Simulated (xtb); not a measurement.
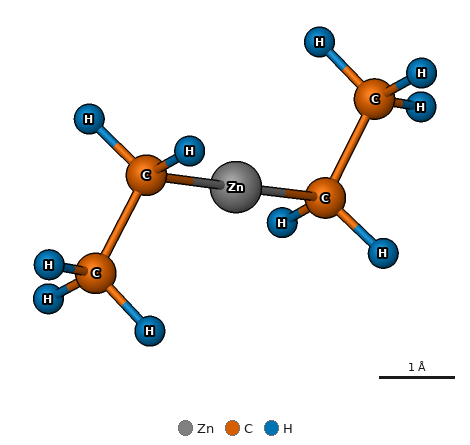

The input geometry (ball-and-stick view, seen at a tilt). Sticks mark near contacts. Bond lengths as drawn: C–C 1.53 Å, C–H 1.09 Å and C–Zn 2.08 Å.

**C$_{4}$H$_{10}$Zn (charge +1): energy and gradient calculation**

System: C$_{4}$H$_{10}$Zn, charge +1, multiplicity 2.
Method: GFN1-xTB (xtb 6.7.1).

The geometry is that of the parent species in another charge or spin state. The geometry comes from this level: GFN2-xTB.

### Input (struc.xyz)
```
15
C4H10Zn
Zn     0.00137    -0.01105    -0.00389
C     -0.01181    -0.02353     2.07308
C     -0.85263    -1.16915     2.63947
H     -0.40528     0.91826     2.46005
H      1.00335    -0.11375     2.46375
H     -0.84067    -1.14908     3.73179
H     -1.89106    -1.09497     2.31924
H     -0.46807    -2.13791     2.32281
C      0.01720     0.01501    -2.08081
C      0.84763     1.17518    -2.63279
H     -0.99785     0.09849    -2.47315
H      0.42082    -0.91874    -2.47610
H      0.83889     1.16591    -3.72527
H      0.45224     2.13659    -2.30776
H      1.88588     1.10876    -2.31044
```

Run on 1 thread of Intel Xeon @ 2.90GHz (Ice Lake), 16 GiB of memory available, shared host.

Run as:
```bash
xtb --grad --chrg 1 -u 1 --gfn 1 --json -- struc.xyz > out.txt
```

### Output
```
* xtb version 6.7.1
   ID    Z sym.   atoms
    1   30 Zn     1
    2    6 C      2, 3, 9, 10
    3    1 H      4-8, 11-15

           -------------------------------------------------
          |                Calculation Setup                |
           -------------------------------------------------

          program call               : xtb --grad --chrg 1 -u 1 --gfn 1 --json -- struc.xyz
          coordinate file            : struc.xyz
          omp threads                :                     1

           -------------------------------------------------
          |                 G F N 1 - x T B                 |
           -------------------------------------------------

      * Hamiltonian:
        H0-scaling (s, p, d)           1.850000    2.250000    2.000000
        zeta-weighting                 0.000000
      * Dispersion:
        s8                             2.400000
        a1                             0.630000
        a2                             5.000000
        s9                             0.000000
      * Repulsion:
        kExp                           1.500000
        rExp                           1.000000
      * Coulomb:
        alpha                          2.000000
        third order                    atomic
        anisotropic                    false
      * Halogen bond correction:
        rad-scale                      1.300000
        damping                        0.440000

          ...................................................
          :                      SETUP                      :
          :.................................................:
          :  # basis functions                  40          :
          :  # atomic orbitals                  40          :
          :  # shells                           30          :
          :  # electrons                        27          :
          :  # halogen bonds                     0          :
          :  max. iterations                   250          :
          :  Hamiltonian                  GFN1-xTB          :
          :  restarted?                      false          :
          :  GBSA solvation                  false          :
          :  PC potential                    false          :
          :  electronic temp.          300.0000000     K    :
          :  accuracy                    1.0000000          :
          :  -> integral cutoff          0.2500000E+02      :
          :  -> integral neglect         0.1000000E-07      :
          :  -> SCF convergence          0.1000000E-05 Eh   :
          :  -> wf. convergence          0.2000000E-04 e    :
          :  Broyden damping             0.4000000          :
          :  net charge                          1          :
          :  unpaired electrons                  1          :
          ...................................................

 iter      E             dE          RMSdq      gap      omega  full diag
   1    -14.2804900 -0.142805E+02  0.719E+00    3.95       0.0  T
   2    -14.3116042 -0.311142E-01  0.445E+00    4.20       1.0  T
   3    -14.3123751 -0.770873E-03  0.562E-01    4.07       1.0  T
   4    -14.3129316 -0.556537E-03  0.119E-01    4.13       1.0  T
   5    -14.3130000 -0.683138E-04  0.118E-02    4.13       2.2  T
   6    -14.3130008 -0.828783E-06  0.470E-03    4.13       5.5  T
   7    -14.3130010 -0.259605E-06  0.726E-04    4.13      35.5  T
   8    -14.3130010 -0.160914E-08  0.809E-04    4.13      31.9  T
   9    -14.3130011 -0.646781E-08  0.103E-04    4.13     251.8  T
  10    -14.3130011 -0.728981E-10  0.806E-06    4.13    3205.4  T

   *** convergence criteria satisfied after 10 iterations ***

         #    Occupation            Energy/Eh            Energy/eV
      -------------------------------------------------------------
         1        2.0000           -0.8149912             -22.1770
       ...           ...                  ...                  ...
         8        2.0000           -0.6932693             -18.8648
         9        2.0000           -0.6709971             -18.2588
        10        2.0000           -0.6701745             -18.2364
        11        2.0000           -0.6505744             -17.7030
        12        2.0000           -0.6500551             -17.6889
        13        2.0000           -0.6397636             -17.4089
        14        1.0000           -0.5690786             -15.4854 (HOMO)
        15                         -0.4172565             -11.3541 (LUMO)
        16                         -0.3636392              -9.8951
        17                         -0.3600888              -9.7985
        18                         -0.2823700              -7.6837
        19                         -0.2822453              -7.6803
       ...                                ...                  ...
        40                          0.7300553              19.8658
      -------------------------------------------------------------
                  HL-Gap            0.1518221 Eh            4.1313 eV
             Fermi-level           -0.5487943 Eh          -14.9335 eV

 SCC (total)                   0 d,  0 h,  0 min,  0.011 sec
 SCC setup                      ...        0 min,  0.000 sec (  0.785%)
 Dispersion                     ...        0 min,  0.000 sec (  0.474%)
 classical contributions        ...        0 min,  0.000 sec (  0.247%)
 integral evaluation            ...        0 min,  0.002 sec ( 22.884%)
 iterations                     ...        0 min,  0.003 sec ( 26.967%)
 molecular gradient             ...        0 min,  0.005 sec ( 47.191%)
 printout                       ...        0 min,  0.000 sec (  1.362%)

         :::::::::::::::::::::::::::::::::::::::::::::::::::::
         ::                     SUMMARY                     ::
         :::::::::::::::::::::::::::::::::::::::::::::::::::::
         :: total energy             -14.121893075968 Eh    ::
         :: gradient norm              0.056625630487 Eh/a0 ::
         :: HOMO-LUMO gap              4.131289171592 eV    ::
         ::.................................................::
         :: SCC energy               -14.313001055268 Eh    ::
         :: -> electrostatic           0.090264389468 Eh    ::
         :: repulsion energy           0.195323817839 Eh    ::
         :: dispersion energy         -0.004215838539 Eh    ::
         :: halogen bond corr.         0.000000000000 Eh    ::
         :: add. restraining           0.000000000000 Eh    ::
         :: total charge               1.000000000000 e     ::
         :::::::::::::::::::::::::::::::::::::::::::::::::::::

           -------------------------------------------------
          |                Property Printout                |
           -------------------------------------------------

    * Orbital Energies and Occupations

         #    Occupation            Energy/Eh            Energy/eV
      -------------------------------------------------------------
         1        2.0000           -0.8149912             -22.1770
         2        2.0000           -0.8131227             -22.1262
         3        2.0000           -0.7737042             -21.0536
         4        2.0000           -0.7730516             -21.0358
         5        2.0000           -0.7173156             -19.5192
         6        2.0000           -0.7145702             -19.4444
         7        2.0000           -0.7002196             -19.0539
         8        2.0000           -0.6932693             -18.8648
         9        2.0000           -0.6709971             -18.2588
        10        2.0000           -0.6701745             -18.2364
        11        2.0000           -0.6505744             -17.7030
        12        2.0000           -0.6500551             -17.6889
        13        2.0000           -0.6397636             -17.4089
        14        1.0000           -0.5690786             -15.4854 (HOMO)
        15                         -0.4172565             -11.3541 (LUMO)
        16                         -0.3636392              -9.8951
        17                         -0.3600888              -9.7985
        18                         -0.2823700              -7.6837
        19                         -0.2822453              -7.6803
        20                         -0.2646845              -7.2024
        21                         -0.2391679              -6.5081
        22                         -0.2312199              -6.2918
        23                         -0.2070388              -5.6338
        24                         -0.2045388              -5.5658
        25                         -0.2038939              -5.5482
       ...                                ...                  ...
        40                          0.7300553              19.8658
      -------------------------------------------------------------
                  HL-Gap            0.1518221 Eh            4.1313 eV
             Fermi-level           -0.5487943 Eh          -14.9335 eV

  Mulliken/CM5 charges         n(s)   n(p)   n(d)
     1Zn    0.48846  0.55840   1.178  0.334  0.000
     2C    -0.06143 -0.19901   1.093  2.968  0.000
     3C    -0.07278 -0.22630   1.013  3.060  0.000
     4H     0.08319  0.13466   0.917  0.000  0.000
     5H     0.08324  0.13471   0.917  0.000  0.000
     6H     0.09902  0.14982   0.901  0.000  0.000
     7H     0.06223  0.11343   0.938  0.000  0.000
     8H     0.06226  0.11345   0.938  0.000  0.000
     9C    -0.06141 -0.19902   1.093  2.968  0.000
    10C    -0.07284 -0.22641   1.013  3.060  0.000
    11H     0.08325  0.13473   0.917  0.000  0.000
    12H     0.08331  0.13480   0.917  0.000  0.000
    13H     0.09905  0.14985   0.901  0.000  0.000
    14H     0.06221  0.11342   0.938  0.000  0.000
    15H     0.06224  0.11345   0.938  0.000  0.000

Wiberg/Mayer (AO) data.
largest (>0.10) Wiberg bond orders for each atom

 ---------------------------------------------------------------------------
     #   Z sym  total        # sym  WBO       # sym  WBO       # sym  WBO
 ---------------------------------------------------------------------------
     1  30 Zn   1.583 --     2 C    0.647     9 C    0.647
     2   6 C    3.813 --     3 C    1.058     5 H    0.947     4 H    0.947
                             1 Zn   0.647     9 C    0.157
     3   6 C    3.986 --     2 C    1.058     7 H    0.970     8 H    0.970
                             6 H    0.926
     4   1 H    0.998 --     2 C    0.947
     5   1 H    0.998 --     2 C    0.947
     6   1 H    0.968 --     3 C    0.926
     7   1 H    0.998 --     3 C    0.970
     8   1 H    0.998 --     3 C    0.970
     9   6 C    3.812 --    10 C    1.058    12 H    0.947    11 H    0.947
                             1 Zn   0.647     2 C    0.157
    10   6 C    3.986 --     9 C    1.058    15 H    0.970    14 H    0.970
                            13 H    0.926
    11   1 H    0.998 --     9 C    0.947
    12   1 H    0.998 --     9 C    0.947
    13   1 H    0.968 --    10 C    0.926
    14   1 H    0.998 --    10 C    0.970
    15   1 H    0.998 --    10 C    0.970
 ---------------------------------------------------------------------------

Topologies differ in total number of bonds
Writing topology from bond orders to xtbtopo.mol

 dipole moment from electron density (au)
     X       Y       Z
   0.0023  -0.0093  -0.0046  total (Debye):    0.027

           -------------------------------------------------
          | TOTAL ENERGY              -14.121893075968 Eh   |
          | GRADIENT NORM               0.056625630487 Eh/α |
          | HOMO-LUMO GAP               4.131289171592 eV   |
           -------------------------------------------------

------------------------------------------------------------------------
------------------------------------------------------------------------
 total:
 *  cpu-time:     0 d,  0 h,  0 min,  0.019 sec
 * ratio c/w:     1.000 speedup
 SCF:
 *  cpu-time:     0 d,  0 h,  0 min,  0.011 sec
 * ratio c/w:     1.000 speedup
```

### Standard error
```
normal termination of xtb
```

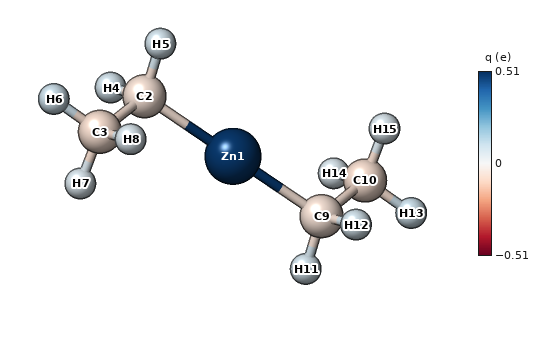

Mulliken charges, as the colour of each atom (ball-and-stick view, seen at a tilt; atoms are numbered from 1 in the order of the input). By element: Zn +0.49, C −0.07 to −0.06 and H +0.06 to +0.10 e.

### Summary

```json
{"quantity": "outcome", "value": "converged"}
{"quantity": "electrons treated", "value": "27"}
{"quantity": "total energy", "value": "−14.121893 hartree"}
{"quantity": "dispersion energy", "value": "−0.004216 hartree"}
{"quantity": "basis functions", "value": "40"}
{"quantity": "largest force", "value": "1.719 eV/Å"}
{"quantity": "peak memory", "value": "0.07 GiB"}
```
